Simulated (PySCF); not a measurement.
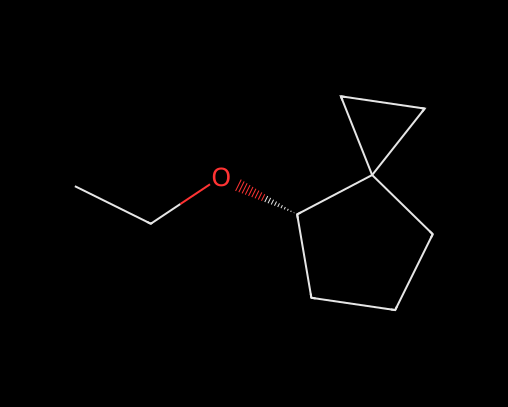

Write the SMILES.

Answer. CCO[C@H]1CCCC12CC2

Give the formula, hydrogens included.

Answer. C9H16O.

An optimisation with PBE0-D3(BJ)/def2-SVP gave a structure of which point group?

Answer. C1.

More results for the same structure follow; atom numbers are the same in all pictures, views and colours differ. Computed geometry: PBE0-D3(BJ)/def2-SVP optimisation. No frequency run is at hand to confirm it as a minimum.

### Geometry

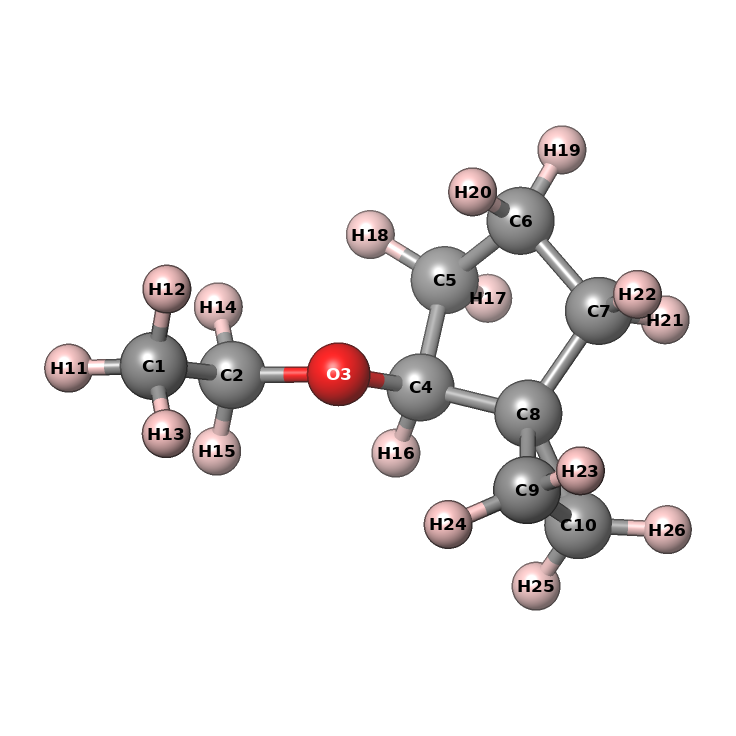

Atoms fade into the background with distance from the viewer. No frequency run is at hand to confirm it as a minimum.

Which atoms or bonds are stereogenic?

Answer. Centres: C4.

What are the Cahn–Ingold–Prelog descriptors?

Answer. C4: S (priorities O3 > C8 > C5 > H16).

### NMR shielding

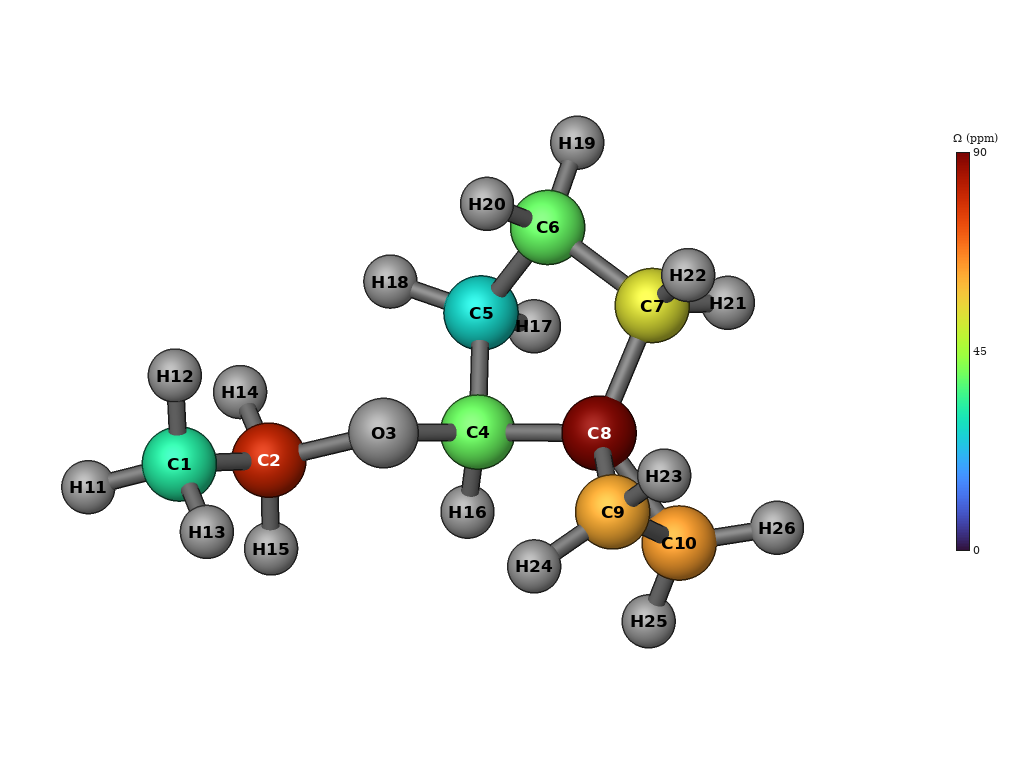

The C atoms are coloured by the span of their shielding tensor. No frequency run is at hand to confirm it as a minimum. Level of theory: GIAO PBE0/pcSseg-1 NMR shielding, non-relativistic, IEF-PCM dichloromethane (PySCF 2.14.0). Principal shieldings σ11 ≤ σ22 ≤ σ33, span Ω = σ33 − σ11, skew κ = 3(σiso − σ22)/Ω.

Give the shielding tensors of the C atoms.

| atom | σ11 | σ22 | σ33 | σiso | Ω | κ |
| --- | --- | --- | --- | --- | --- | --- |
| C1 | 152.7 | 165.0 | 185.2 | 167.6 | 32.5 | 0.24 |
| C2 | 86.2 | 104.8 | 166.9 | 119.3 | 80.7 | 0.54 |
| C4 | 79.9 | 87.7 | 119.4 | 95.7 | 39.6 | 0.61 |
| C5 | 137.2 | 153.7 | 164.4 | 151.8 | 27.2 | −0.22 |
| C6 | 132.1 | 166.9 | 171.4 | 156.8 | 39.3 | −0.77 |
| C7 | 117.7 | 149.4 | 170.8 | 145.9 | 53.1 | −0.19 |
| C8 | 124.9 | 135.9 | 213.1 | 158.0 | 88.3 | 0.75 |
| C9 | 139.7 | 173.5 | 201.3 | 171.5 | 61.6 | −0.10 |
| C10 | 132.5 | 173.9 | 196.0 | 167.5 | 63.5 | −0.30 |

Shieldings and span in ppm.

### Electronic properties

No frequency run is at hand to confirm it as a minimum. Level of theory: PBE0/pcSseg-1 in acetonitrile (IEF-PCM) (PySCF 2.14.0).

Give the dipole moment at this level.

Answer. 1.63 D.

Estimate the LUMO energy (Kohn–Sham orbital).

Answer. 1.52 eV.

Estimate the HOMO energy (Kohn–Sham orbital).

Answer. −7.20 eV.

### Quadrupole coupling

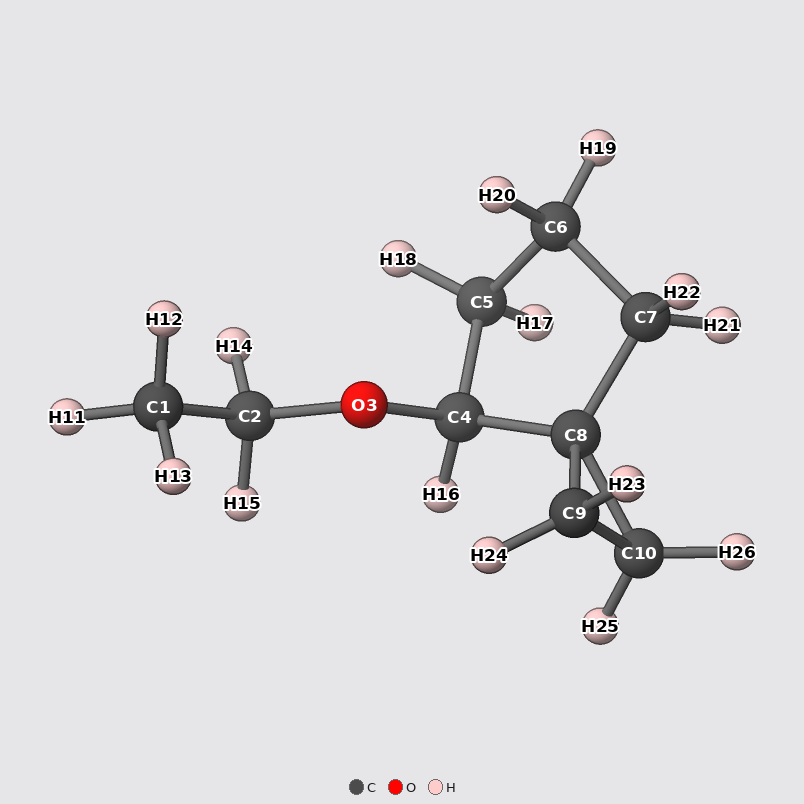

No frequency run is at hand to confirm it as a minimum. Electric field gradients from the ground-state density, PBE0/pcSseg-1 in acetonitrile (IEF-PCM) (PySCF 2.14.0), non-relativistic apart from any core potentials.

Give the largest field-gradient component, the quadrupole coupling constant and the asymmetry for 17O at O3 (Q = −25.6 mb), 2H at H11 (Q = 2.86 mb), 2H at H12 (Q = 2.86 mb), 2H at H13 (Q = 2.86 mb), 2H at H14 (Q = 2.86 mb).

```tsv
atom	V_zz (a.u.)	e²qQ/h (MHz)	η
O3	1.922	−11.56	0.98
H11	0.291	0.196	0.03
H12	0.293	0.197	0.03
H13	0.293	0.197	0.03
H14	0.266	0.179	0.08
```

### Charges

The questions are on Mulliken charges. No frequency run is at hand to confirm it as a minimum. Method: PBE0/pcSseg-1 in acetonitrile (IEF-PCM) (PySCF 2.14.0).

Which atom carries the highest charge (most positive or least negative)?

Answer. H18, H23, H24, H25, H26 (0.13 e).

And the lowest?

Answer. O3 (−0.53 e).

List the Mulliken charges.

```json
{"atom": "C1", "value (e)": "−0.30"}
{"atom": "C2", "value (e)": "0.01"}
{"atom": "O3", "value (e)": "−0.53"}
{"atom": "C4", "value (e)": "0.11"}
{"atom": "C5", "value (e)": "−0.18"}
{"atom": "C6", "value (e)": "−0.22"}
{"atom": "C7", "value (e)": "−0.09"}
{"atom": "C8", "value (e)": "−0.43"}
{"atom": "C9", "value (e)": "−0.14"}
{"atom": "C10", "value (e)": "−0.16"}
{"atom": "H11", "value (e)": "0.12"}
{"atom": "H12", "value (e)": "0.12"}
{"atom": "H13", "value (e)": "0.12"}
{"atom": "H14", "value (e)": "0.11"}
{"atom": "H15", "value (e)": "0.10"}
{"atom": "H16", "value (e)": "0.10"}
{"atom": "H17", "value (e)": "0.12"}
{"atom": "H18", "value (e)": "0.13"}
{"atom": "H19", "value (e)": "0.12"}
{"atom": "H20", "value (e)": "0.12"}
{"atom": "H21", "value (e)": "0.12"}
{"atom": "H22", "value (e)": "0.12"}
{"atom": "H23", "value (e)": "0.13"}
{"atom": "H24", "value (e)": "0.13"}
{"atom": "H25", "value (e)": "0.13"}
{"atom": "H26", "value (e)": "0.13"}
```

Mulliken values depend strongly on the basis set and can even reverse the polarity of a bond.

Wall time of the runs with 26 atoms in the input: PBE0/pcSseg-1 NMR shielding (2 runs), 82 to 90 s each; PBE0-D3(BJ)/def2-SVP geometry optimisation, 2.6 min. They ran on one thread (processor not recorded). This isn't a like-for-like benchmark.
